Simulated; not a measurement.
# TiO2 (Anatase): the gap under strain at three levels

Aim: how the gap of TiO2 (Anatase) follows strain, by a semilocal functional, a hybrid and G0W0.

Calculated with an electronic-structure code; a semilocal functional, HSE06 and G0W0, plane waves, PAW.

## Step 1: Starting point

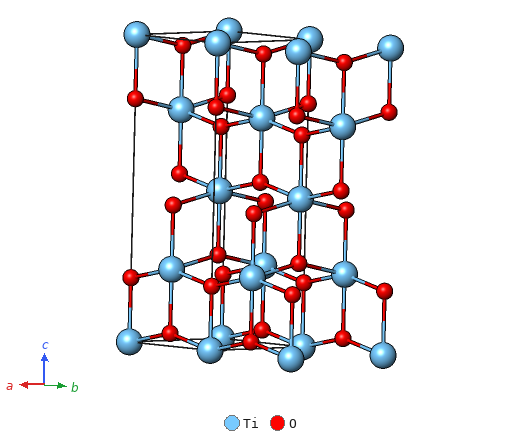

Start, viewed from a free direction; titanium blue, oxygen red. 1×2×1 cells are drawn. This picture shows the conventional cell, with its axes. Some periodic images of atoms are drawn too.

The cell is from the Crystallography Open Database; the positions were relaxed with PBE. The default PAW set here is soft_2. Its files were made with PBE.

## Step 2: Unstrained: PBE

This step: DFT, PBE, plane waves, PAW.

Contents of input.yaml:

```yaml
crystal:
  lattice:
    - [-1.8921, 1.8921, 4.7573]
    - [1.8921, -1.8921, 4.7573]
    - [1.8921, 1.8921, -4.7573]
  atoms:
    - { symbol: Ti, position: [0.0, 0.0, 0.0] }
    - { symbol: Ti, position: [0.75, 0.25, 0.5] }
    - { symbol: O, position: [0.2087892117, 0.2087892117, 0.0] }
    - { symbol: O, position: [0.9587892117, 0.4587892117, 0.5] }
    - { symbol: O, position: [0.5412107883, 0.0412107883, 0.5] }
    - { symbol: O, position: [0.7912107883, 0.7912107883, 0.0] }
kpoints:
  mp_grid: { grid: [8, 8, 8] }
  band_path:
    path:
      - [0.0, 0.0, 0.0]
      - [0.0, 0.0, 0.5]
      - [0.25, 0.25, 0.25]
      - [0.0, 0.5, 0.0]
      - [0.5, 0.5, -0.5]
      - [0.28954641, 0.71045359, -0.28954641]
      - [-0.28954641, 0.28954641, 0.28954641]
      - [-0.07909283, 0.07909283, 0.5]
      - [0.0, 0.0, 0.45]
      - [0.25, 0.25, -0.25]
    npoints: 1
hamiltonian:
  xc: pbe
scf:
  occupations: { method: fermi_dirac, width: 0.02 }
  n_extra_bands: 6
output:
  eigenvalues: true
```

On the command line:

```console
dft run input.yaml --threads 3 --pin off --max-ram 92160MiB --backend cuda --events-out ev --progress --plain --runs-dir out --devices 1 --max-vram 13GiB  # rebuilt from the run's record
```

Numbers of over 12 decimals in the logs are rounded to 6 here.

The program printed:

```text
basis.fft_grid_basis auto: the FFT boxes are laid along the combinations [[1, 0, 1], [0, 1, 1], [0, 0, 1]] of the cell's own vectors, 3.784, 3.784 and 5.458 Å long. The dense box has 27×27×40 points. Along the cell's own vectors, as sized, it would have 40×40×40, 2.19 times as many. Of the 16 symmetry operations that the crystal satisfies within crystal.symmetry.tolerance (time reversal apart; of a slab, those that k [...]
scf.n_extra_bands = 6 over 24 filled bands (N_el = 48.0): the run solves 30 bands
GPUs: using 1 of 1 available (devices: 1).
Engine: dft, x86_64-unknown-linux-gnu
Pseudopotentials: kind: paw
Pseudopotential: Ti, paw, valence charge 12, recommended cutoff 420 eV (normal), Ti.paw
Pseudopotential: O, paw, valence charge 6, recommended cutoff 420 eV (normal), O.paw
Functional definition: PBE
  parameter kappa = 0.804
  parameter beta = 0.066725
  exchange = pbe_x(kappa = kappa, mu = beta*pi^2/3)
  correlation = pbe_c(beta = beta)
device memory: the entry about to start is reckoned to put 2.2 GiB on a device that reports 41.7 GiB free (of which the cap on the GPU budget leaves the run 13.0 GiB)
GPU FFT provider: cuFFT
GPU libraries: cuBLAS 13.8.2, cuFFT 12.4.0, cuSOLVER 12.3.4
Crystal: 6 atoms, lattice volume = 68.125 Å³
Basis set: ecut = 420 eV, 1315 PW (Γ), FFT grids on a1+a3, a2+a3, a3
Bands: 30, of which v1, the nominal top of the filled ones, is band 24 counted from 1 (23 counted from 0)
Symmetry: 16 space group operations
Space group: I41/amd (ITA 141), of the structure as read, at distance tolerance 4.1e-5 Å
k-points: 59 of 512
Non-local potential: Ti, projectors of the file, l = 0: 3, l = 1: 2, l = 2: 3, l = 3: 1
Non-local potential: O, projectors of the file, l = 0: 2, l = 1: 2, l = 2: 1
PAW form: soft (Blöchl's): semilocal exchange-correlation on the pseudo side does not see the compensation charge
PAW one-centre angular grid: Ti, 590 points (default); XC on 64 Gauss nodes
PAW one-centre angular grid: O, 110 points (default); XC on 64 Gauss nodes
Initial density: superposition of atomic densities (neutral atoms: chi_scale 0, normalization atom), corrected by the library's trained network
Initial wavefunctions: pseudopotential atomic-orbital guess
GPU buffer pool allocated for 29160 grid points (all kernels)
GPU transforms: local potential and band sums: pruned to the plane-wave sphere, on 25×25×40
Functional: x = pbe(κ = 0.804, μ = 0.219515), c = pbe(β = 0.066725)
SCF iter   1: F=—  HF=-7277.470589 eV  |F-HF|=—  |Δ(HF+E_count)|=         —  Δρ=3.41e-3  dr2=3.10e-3  ethr=1.77e-3  ⟨swp⟩=6.0  Hψ=7411  notcnv=0
preconditioner: auto → none  [insulator: Δε(μ)=2.157 eV  Ē_g=9.655 eV  σ=0.020 eV  W_gap=1.00  n_scr=14 (ndim 8)  ℏωp=25.4 eV  f_vac=0.101  D(μ)=0.00/eV (n_scr^D=0)  ε∞_Penn≈7.9]
SCF iter   2: F=—  HF=-7277.472219 eV  |F-HF|=—  |Δ(HF+E_count)|=   1.63e-3  Δρ=2.63e-3  dr2=3.54e-3  ethr=6.47e-6  ⟨swp⟩=3.0  Hψ=3868  notcnv=0  defer=118
SCF iter   3: F=—  HF=-7277.472175 eV  |F-HF|=—  |Δ(HF+E_count)|=   4.41e-5  Δρ=1.45e-3  dr2=9.75e-4  ethr=6.47e-6  ⟨swp⟩=2.0  Hψ=2826  notcnv=0  defer=118
SCF iter   4: F=—  HF=-7277.472369 eV  |F-HF|=—  |Δ(HF+E_count)|=   1.94e-4  Δρ=6.02e-4  dr2=1.58e-4  ethr=2.03e-6  ⟨swp⟩=2.2  Hψ=2045  notcnv=0  defer=118
SCF iter   5: F=—  HF=-7277.472211 eV  |F-HF|=—  |Δ(HF+E_count)|=   1.58e-4  Δρ=1.18e-4  dr2=5.41e-6  ethr=3.28e-7  ⟨swp⟩=2.0  Hψ=2198  notcnv=0  defer=118
SCF iter   6: F=—  HF=-7277.472286 eV  |F-HF|=—  |Δ(HF+E_count)|=   7.53e-5  Δρ=1.24e-5  dr2=6.09e-8  ethr=2.08e-10  ⟨swp⟩=5.4  Hψ=6626  notcnv=0
SCF iter   7: F=-7277.472286 eV  HF=-7277.472286 eV  |F-HF|=2.26e-10  |Δ(HF+E_count)|=   3.60e-8  Δρ=1.06e-6  dr2=3.88e-10  ethr=1.27e-10  ⟨swp⟩=1.0  Hψ=4921  notcnv=0
SCF 1 converged in 7 iterations: F = -7277.472286 eV  dr2 = 3.88e-10
[...]
device memory: the entry about to start is reckoned to put 1.1 GiB on a device that reports 42.8 GiB free (of which the cap on the GPU budget leaves the run 13.0 GiB)
NSCF: frozen V_eff on 10 k-points
SCF converged after 7 iterations
Free energy (F): -7277.472286 eV
Harris-Foulkes:  -7277.472286 eV  (|F-HF|=2.26e-10)
Internal energy: -7277.472286 eV  (E = F + TS)
E sigma→0 (E₀):  -7277.472286 eV
Fermi energy:    8.403650 eV
--- Per-component energies (eV) ---
  E_band       = -455.272979
  E_kinetic    = 1248.216216
  E_local      = -3564.324090  (includes V_loc(G=0)·N_el)
  E_nonlocal   = 196.542694
  E_hartree    = 1382.322567
  E_xc         = -492.906641
  E_vxc        = -624.229976  (∫ρ·V_xc dr)
  E_paw        = -2722.267345  (= ΣΔE_a)
  E_vpaw       = -476.132510  (= ΣTr[D̂ρ^β])
  E_aug_tail   = 0.010046  (compensation charges beyond the density's cutoff)
  E_ewald      = -3325.065732
  E_smearing   = -0.000000  (= −TS)
  E_closure    = 0.000000  (closes the sum)
  Σ components = -7277.472286   (vs F -7277.472286, Δ=0.00e0)
--- Band table (eV; the first three rows and the last of 59) ---
  k-point 0: bands = [... 20 lower, 6.5717, 6.5717, 6.8599, 6.8599, 9.4509, 10.1900, 11.2995, 11.2995, ... 2 higher]
  k-point 1: bands = [... 20 lower, 6.2392, 6.2552, 6.6204, 7.0277, 10.0672, 10.2718, 10.7519, 11.0916, ... 2 higher]
  k-point 2: bands = [... 20 lower, 5.5013, 6.3916, 6.7216, 7.0882, 10.3207, 10.4636, 10.8433, 11.0668, ... 2 higher]
  k-point 58: bands = [... 20 lower, 6.0626, 6.0626, 7.2052, 7.2052, 9.8076, 9.8076, 11.1043, 11.1043, ... 2 higher]
```

Wall time 6.5 s (1 × NVIDIA H100 80GB HBM3 (shared by 6 runs) with 3 threads of AMD EPYC 7R13 (Zen 3), shared host); peak memory 0.94 GiB; 7 s of CPU time.

This step gave:

```yaml
gap: 2.097 eV
valence_top_at: k = (0.000, 0.000, 0.450)
conduction_bottom_at: Γ
least_direct_gap: 2.459 eV
```

The gap is indirect, with the least direct gap 0.36 eV higher.

## Step 3: Unstrained: G0W0

Now the one-shot GW correction: screening in the RPA, then the self-energy of the levels asked for.

This step: G0W0 on PBE, plane waves, PAW.

input.yaml, the sections that differ from step 2:

```yaml
kpoints:
  mp_grid: { grid: [6, 6, 6] }
scf:
  occupations: { method: fixed }
gw:
  n_empty_bands: 256
  ecut_chi: 140
  qp_bands: [v2, c2]
  qp_kpoints: band_edges
  screening: { model: contour_deformation }
# crystal, hamiltonian: as in step 2
# output: removed
```

The program printed:

```text
GPUs: using 1 of 1 available (devices: 1).
[...]
GPU FFT provider: cuFFT
GPU libraries: cuBLAS 13.8.2, cuFFT 12.4.0, cuSOLVER 12.3.4
Crystal: 6 atoms, lattice volume = 68.125 Å³
Basis set: ecut = 420 eV, 1315 PW (Γ)
Bands: 30, of which v1, the nominal top of the filled ones, is band 24 counted from 1 (23 counted from 0)
Symmetry: 16 space group operations
[...]
k-points: 30 of 216
[...]
GPU buffer pool allocated for 64000 grid points (all kernels)
[...]
SCF iter   1: F=—  HF=-7277.470806 eV  |F-HF|=—  |Δ(HF+E_count)|=         —  Δρ=3.41e-3  dr2=3.15e-3  ethr=1.77e-3  ⟨swp⟩=4.1  Hψ=3412  notcnv=0  defer=78
[...]
SCF iter   6: F=-7277.472422 eV  HF=-7277.472422 eV  |F-HF|=8.07e-9  |Δ(HF+E_count)|=   2.42e-6  Δρ=1.06e-5  dr2=4.17e-8  ethr=2.08e-10  ⟨swp⟩=7.7  Hψ=3706  notcnv=0
SCF 1 converged in 6 iterations: F = -7277.472422 eV  dr2 = 4.17e-8
[...]
NSCF: frozen V_eff on 30 k-points, pencils in batches of 32, up to order 120
[...]
NSCF: frozen V_eff on 30 k-points
G₀W₀ screening: q 1/30
[... further progress lines ...]
[...]
SCF converged after 6 iterations
Free energy (F): -7277.472422 eV
[...]
Internal energy: -7277.472422 eV  (E = F + TS)
E sigma→0 (E₀):  -7277.472422 eV
Fermi energy:    7.309983 eV
[...]
--- Band table (eV; the first three rows and the last of 30) ---
  k-point 0: bands = [... 20 lower, 6.5718, 6.5718, 6.8600, 6.8600, 9.4510, 10.1901, 11.2996, 11.2996, ... 2 higher]
  k-point 1: bands = [... 20 lower, 5.9886, 6.1812, 6.6796, 7.0712, 10.2911, 10.3988, 10.5691, 11.0046, ... 2 higher]
  k-point 2: bands = [... 20 lower, 5.2665, 6.3640, 6.7654, 7.2354, 10.4094, 10.6667, 10.8275, 11.1559, ... 2 higher]
  k-point 29: bands = [... 20 lower, 6.0626, 6.0626, 7.2052, 7.2052, 9.8077, 9.8077, 11.1044, 11.1044, ... 2 higher]
--- G₀W₀: contour deformation, 7 samples at zero and on the imaginary axis and 1 off it, 216 q-points, 256 empty bands' worth ---
  eigenvalues of the whole cell's RPA ε∞ on this k-mesh (on a slab, of 1 + 4πα/V) = 6.0132, 6.6093, 6.6093; static W/v taken at q = 0 is 0.154661
  gw.qp_kpoints: band_edges: 22 of 30 stored k-points solved, in 1 pass; an edge of the gap read off the rows below is read off those points alone
    valence top: of the k-points left out ik 17 came nearest to being solved in a further pass, in band 23 (counted from 1, as in the quasiparticle table): it holds the edge there only if its correction is more favourable than any solved in that band by at least 0.516 eV; those differ by 0.100 eV
    conduction bottom: of the k-points left out ik 17 came nearest to being solved in a further pass, in band 25 (counted from 1, as in the quasiparticle table): it holds the edge there only if its correction is more favourable than any solved in that band by at least 0.515 eV; those differ by 0.149 eV
    ik  band        ε_KS         Σx   Σc(E_QP)       V_xc       Z   E_QP_lin       E_QP  E_QP is
     0    23      6.8600   -25.3253     4.6770   -20.3252  0.7008     6.5345     6.5369  root
     0    24      6.8600   -25.3253     4.6770   -20.3252  0.7008     6.5345     6.5369  root
     0    25      9.4510   -13.0911    -6.5445   -20.7955  0.7305    10.6370    10.6109  root
     0    26     10.1901   -13.4737    -7.4016   -22.1417  0.7100    11.4964    11.4565  root
     1    23      6.6796   -25.8720     4.6441   -20.8818  0.7107     6.3308     6.3334  root
     1    24      7.0712   -25.7333     4.6250   -20.7913  0.7080     6.7522     6.7543  root
     1    25     10.2911   -13.3743    -7.4577   -22.0992  0.7099    11.5985    11.5582  root
     1    26     10.3988   -14.3166    -6.4654   -21.9311  0.7105    11.5789    11.5480  root
[...]
29    23      7.2052   -26.1384     4.4900   -21.3666  0.7137     6.9220     6.9235  root
    29    24      7.2052   -26.1384     4.4900   -21.3666  0.7137     6.9220     6.9235  root
    29    25      9.8077   -13.2475    -6.9526   -21.4138  0.7212    11.0537    11.0214  root
    29    26      9.8077   -13.2475    -6.9526   -21.4138  0.7212    11.0537    11.0214  root
```

It took 56 s on 1 × NVIDIA H100 80GB HBM3 (shared by 6 runs) with 3 threads; peak memory 1.6 GiB.

Numbers from this step:

- bands summed: 280
- RPA ε∞ on this mesh (eigenvalues): 6.013, 6.609, 6.609
- plane waves in the screening matrix: 269
- q-points in the mesh: 216
- G0W0 gap on the mesh: 3.584 eV
- k of the valence top: 0, 0, -0.5
- k of the conduction bottom: 0, 0, 0
- starting gap on the mesh: 2.141 eV
- Z at the valence top: 0.7080
- Z at the conduction bottom: 0.7305
- least direct G0W0 gap on the computed points: 3.941 eV

The gap on the mesh goes from 2.14 eV to 3.58 eV, a correction of +1.44 eV. Between the two edge states, bare exchange in place of the xc potential would open the gap by 12.58 eV, and correlation takes back 11.14 eV. The start differs from the 2.10 eV found before because this mesh misses an edge.

## Step 4: Unstrained: HSE06

HSE06 mixes in a quarter of exact exchange at short range. Exchange couples all pairs of k points, which makes a full band path dear, so levels are read on the mesh and at chosen points.

This step: DFT, HSE06, plane waves, PAW.

Changes to input.yaml since step 3:

```diff
@@ -14,11 +14,21 @@
   mp_grid: { grid: [6, 6, 6] }
+  band_path:
+    path:
+      - [0.0, 0.0, 0.0]
+      - [0.0, 0.0, 0.5]
+      - [0.25, 0.25, 0.25]
+      - [0.0, 0.5, 0.0]
+      - [0.5, 0.5, -0.5]
+      - [0.28954641, 0.71045359, -0.28954641]
+      - [-0.28954641, 0.28954641, 0.28954641]
+      - [-0.07909283, 0.07909283, 0.5]
+      - [0.0, 0.0, 0.45]
+      - [0.25, 0.25, -0.25]
+    npoints: 1
 hamiltonian:
-  xc: pbe
+  xc: hse06
 scf:
   occupations: { method: fixed }
-gw:
-  n_empty_bands: 256
-  ecut_chi: 140
-  qp_bands: [v2, c2]
-  qp_kpoints: band_edges
-  screening: { model: contour_deformation }
+  n_extra_bands: 6
+output:
+  eigenvalues: true
```

The program printed:

```text
[...]
GPUs: using 1 of 1 available (devices: 1).
[...]
davidson cushion auto → on  (no smearing: the cushion is to keep the highest requested band from converging to the state above it; pin scf.eigensolver.cushion to override)
[...]
GPU FFT provider: cuFFT
GPU libraries: cuBLAS 13.8.2, cuFFT 12.4.0, cuSOLVER 12.3.4
Crystal: 6 atoms, lattice volume = 68.125 Å³
Basis set: ecut = 420 eV, 1315 PW (Γ), FFT grids on a1+a3, a2+a3, a3
Bands: 30, of which v1, the nominal top of the filled ones, is band 24 counted from 1 (23 counted from 0)
Symmetry: 16 space group operations
[...]
k-points: 30 of 216
[...]
GPU buffer pool allocated for 29160 grid points (all kernels)
[...]
SCF iter   1: F=—  HF=-7277.479469 eV  |F-HF|=—  |Δ(HF+E_count)|=         —  Δρ=3.54e-3  dr2=3.87e-3  ethr=1.77e-3  ⟨swp⟩=5.2  Hψ=3822  notcnv=0
[...]
SCF iter   4: F=-7277.482487 eV  HF=-7277.482479 eV  |F-HF|=7.76e-6  |Δ(HF+E_count)|=   1.47e-4  Δρ=4.58e-4  dr2=6.95e-5  ethr=1.47e-7  ⟨swp⟩=3.2  Hψ=4089  notcnv=0
SCF 1 stopped early in 4 iterations: F = -7277.482487 eV  dr2 = 6.95e-5
[...]
GPU FFT provider: cuFFT
GPU libraries: cuBLAS 13.8.2, cuFFT 12.4.0, cuSOLVER 12.3.4
[...]
GPU buffer pool allocated for 29160 grid points (all kernels)
[...]
Exchange kernel: α = 0.2500, screened, ω = 0.2079 Å⁻¹, Wigner–Seitz truncation, v(0) = 1046.7034 eV·Å³, q-mesh 6×6×6, nearest image of the exchange supercell L = 22.71 Å, pair-density grid 24×24×32, without the augmentation charges, whose exchange is taken in its separable form by FFT convolution over the k-point mesh (the finest that the files' search goes to), smooth part of the exact exchange by density-matrix convolution in up to 5.16 GiB of GPU memory as planned if the GPU has room (build and FFT work areas not counted)
Frozen-core exchange: fock
SCF iter   1: F=—  HF=-7276.248080 eV  |F-HF|=—  |Δ(HF+E_count)|=         —  Δρ=3.34e-2  dr2=1.05e0  ethr=1.45e-6  ⟨swp⟩=7.0  Hψ=5263  notcnv=0
[...]
SCF iter   6: F=-7276.002062 eV  HF=-7276.002083 eV  |F-HF|=2.14e-5  |Δ(HF+E_count)|=   5.47e-4  Δρ=2.31e-4  dr2=3.21e-5  ethr=2.48e-7  ⟨swp⟩=3.8  Hψ=2818  notcnv=0
SCF 2 stopped early in 6 iterations: F = -7276.002062 eV  dr2 = 3.21e-5
[...]
hybrid outer 1: dexx = +5.325e-2 eV, tail = 2.07e-4 eV
GPU FFT provider: cuFFT
GPU libraries: cuBLAS 13.8.2, cuFFT 12.4.0, cuSOLVER 12.3.4
GPU buffer pool allocated for 29160 grid points (all kernels)
[...]
Frozen-core exchange: fock
SCF iter   1: F=—  HF=-7276.000887 eV  |F-HF|=—  |Δ(HF+E_count)|=         —  Δρ=2.09e-4  dr2=2.92e-5  ethr=2.16e-6  ⟨swp⟩=3.0  Hψ=2204  notcnv=0
[...]
SCF iter   4: F=-7276.000886 eV  HF=-7276.000886 eV  |F-HF|=3.66e-9  |Δ(HF+E_count)|=   9.11e-8  Δρ=4.57e-6  dr2=2.27e-8  ethr=5.74e-10  ⟨swp⟩=3.0  Hψ=2278  notcnv=0
SCF 3 converged in 4 iterations: F = -7276.000886 eV  dr2 = 2.27e-8
[...]
hybrid outer 2: dexx = +5.577e-6 eV, tail = 9.63e-8 eV, Δε = 5.38e-3 eV (about 1.43e-4 eV left of the loop's levels)
[...]
hybrid SCF converged: 2 outer / 10 inner (+4 warm-up), last move |dexx| = 5.58e-6 eV, tail = 9.63e-8 eV
Stability not checked: this state was not tested for a lower state beside it, because the functional holds exact exchange (a hybrid, or Hartree-Fock), whose exchange loop this test does not read (fock_operator; see scf.lower_state_search)
Free energy (F): -7276.000886 eV
Frozen-core exchange: fock
[...]
Internal energy: -7276.000886 eV  (E = F + TS)
E sigma→0 (E₀):  -7276.000886 eV
Fermi energy:    6.307521 eV
[...]
--- Band table (eV; the first three rows and the last of 30) ---
  k-point 0: bands = [... 20 lower, 5.5287, 5.5287, 5.8323, 5.8323, 9.9412, 10.8052, 11.9877, 11.9877, ... 2 higher]
  k-point 1: bands = [... 20 lower, 4.8575, 5.0998, 5.6098, 6.0519, 10.9187, 10.9462, 11.1504, 11.6692, ... 2 higher]
  k-point 2: bands = [... 20 lower, 4.0507, 5.2926, 5.7112, 6.2327, 11.0363, 11.2548, 11.5043, 11.8496, ... 2 higher]
  k-point 29: bands = [... 20 lower, 4.9200, 4.9200, 6.2030, 6.2030, 10.3574, 10.3574, 11.8604, 11.8604, ... 2 higher]
```

The job ended after 33 s (1 × NVIDIA H100 80GB HBM3 (shared by 6 runs) with 3 threads; peak memory 1.8 GiB; 67 s of CPU time).

Numbers from this step:

| Quantity | Value |
| --- | --- |
| gap | 3.584 eV |
| valence top at | k = (0.000, 0.000, 0.450) |
| conduction bottom at | Γ |
| least direct gap | 3.975 eV |
| exact-exchange fraction | 0.25 |

The gap stands +1.49 eV against PBE.

[end of part 1 of 3]

[Paths, hosts, dates, memory and timing lines, banners, echoed tables and standing remarks are left out of the program output.]

[Logs are printed without paths, hosts, clocks, repeated set-up lines and the standing remarks that a program may print on its own settings, such as how far it seeks lower states.]

[Runs of the session that timed out or met a known fault of the program may be left out.]

[Cells called generated may have been cut or substituted from an entry of the Crystallography Open Database or the Materials Project.]

[Hosts, paths, dates, database ids (printed as entryN), source tags and the programs' standing remarks are cut or masked in the printed files.]
